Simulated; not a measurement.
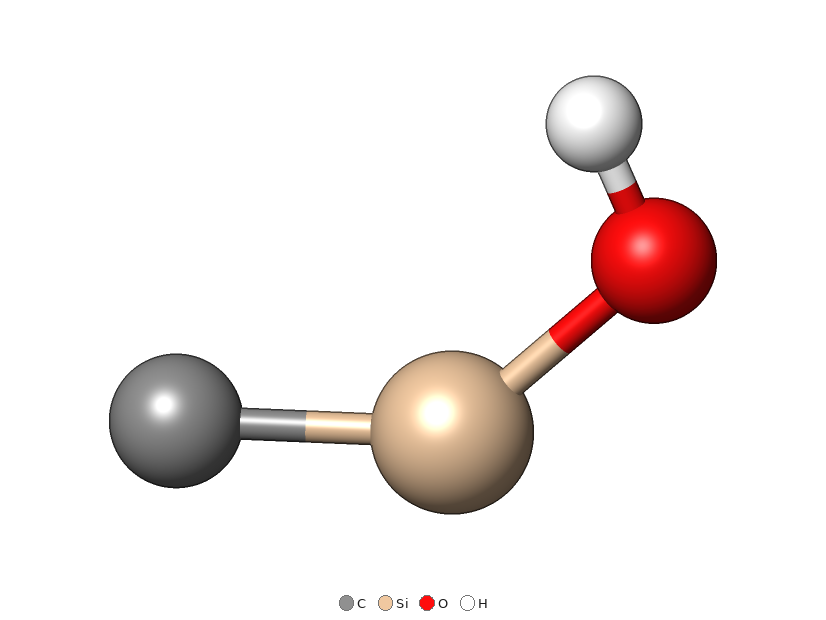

State: charge −1, singlet. Computed geometry: PBE0-D4/def2-TZVPD optimisation. No frequency run is at hand to confirm it as a minimum. Level of theory: RHF-CCSD(T), frozen core/def2-TZVPPD.

> Estimate the T1 diagnostic.

0.069.

Time and hardware: the CCSD(T)/def2-TZVPPD run behind this (4 atoms in its input) took 8.5 s (wall time) on 2 threads of Arm Neoverse V2. The host was shared with other jobs. The program was a development build.
